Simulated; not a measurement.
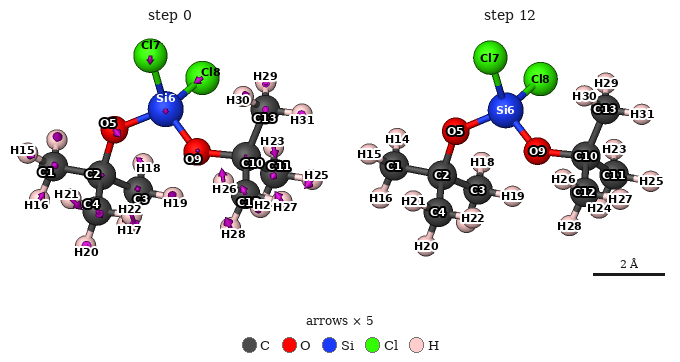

The structure of C₈H₁₈Cl₂O₂Si before (left) and after (right) a relaxation, at one scale. The purple arrows give the displacements, magnified 5 times.

A ball-and-stick model, seen at a tilt.

The start comes from PBE-D4/def2-SVP.

Computed with RKS PBE0-D4/def2-TZVP.

Input
```yaml
crystal:
  periodic: [false, false, false]
  atoms:
    - {symbol: C, position_ang: [-3.298225, -0.476230, 2.056183]}
    - {symbol: C, position_ang: [-1.893048, -0.443493, 1.449278]}
    - {symbol: C, position_ang: [-1.548960, -1.784461, 0.788783]}
    - {symbol: C, position_ang: [-0.843122, -0.054108, 2.496718]}
    - {symbol: O, position_ang: [-1.943408, 0.614647, 0.449351]}
    - {symbol: Si, position_ang: [-0.966147, 0.943009, -0.826791]}
    - {symbol: Cl, position_ang: [-1.238332, 2.946908, -1.245793]}
    - {symbol: Cl, position_ang: [-1.576478, -0.103739, -2.523159]}
    - {symbol: O, position_ang: [0.598251, 0.587201, -0.449654]}
    - {symbol: C, position_ang: [1.830992, 0.467473, -1.213070]}
    - {symbol: C, position_ang: [1.927559, -0.972340, -1.732792]}
    - {symbol: C, position_ang: [2.948603, 0.768507, -0.209784]}
    - {symbol: C, position_ang: [1.850299, 1.475259, -2.368847]}
    - {symbol: H, position_ang: [-4.047653, -0.730059, 1.280753]}
    - {symbol: H, position_ang: [-3.557341, 0.515549, 2.476080]}
    - {symbol: H, position_ang: [-3.357502, -1.230139, 2.866024]}
    - {symbol: H, position_ang: [-1.581437, -2.601818, 1.536505]}
    - {symbol: H, position_ang: [-2.269768, -2.020646, -0.018406]}
    - {symbol: H, position_ang: [-0.529580, -1.760536, 0.354095]}
    - {symbol: H, position_ang: [-0.798064, -0.808855, 3.307516]}
    - {symbol: H, position_ang: [-1.095717, 0.927105, 2.945345]}
    - {symbol: H, position_ang: [0.156332, 0.023632, 2.026784]}
    - {symbol: H, position_ang: [1.084933, -1.198816, -2.414496]}
    - {symbol: H, position_ang: [1.898743, -1.690707, -0.889293]}
    - {symbol: H, position_ang: [2.876144, -1.125044, -2.285699]}
    - {symbol: H, position_ang: [2.842107, 1.796730, 0.188769]}
    - {symbol: H, position_ang: [3.942811, 0.676692, -0.690340]}
    - {symbol: H, position_ang: [2.903341, 0.059798, 0.640789]}
    - {symbol: H, position_ang: [1.041577, 1.263275, -3.096621]}
    - {symbol: H, position_ang: [1.719483, 2.508750, -1.993088]}
    - {symbol: H, position_ang: [2.816007, 1.419355, -2.909539]}
basis:
  gaussian: {orbitals: def2-TZVP}
hamiltonian: {xc: pbe0, dispersion: d4}
relax: {f_tol: 0.005, max_steps: 150}
```

**Summarise the run.**

H22 moves most after the best rigid fit: 0.12 Å. Largest moves by element: H 0.12 Å, O 0.07 Å, C 0.07 Å, Cl 0.06 Å, Si 0.03 Å. Some distances before and after: Si6–O9 1.648 → 1.607 Å, O5–Si6 1.641 → 1.603 Å, Si6–Cl8 2.085 → 2.054 Å, Si6–Cl7 2.065 → 2.038 Å. Bond angles that change, for instance: Si6–O9–C10 134.6° → 136.6°. After 11 accepted moves (12 points after the start) the energy has fallen by 17.4 kJ/mol. The largest force component goes from 0.82 to 0.0028 eV/Å. The line search rejected the trial step at point 3 of the run, counted from 0. The run took about 50 s of wall time on a shared GPU.

Hardware used: one NVIDIA H100 GPU, with 11 threads (processor not recorded). The program was a development build.
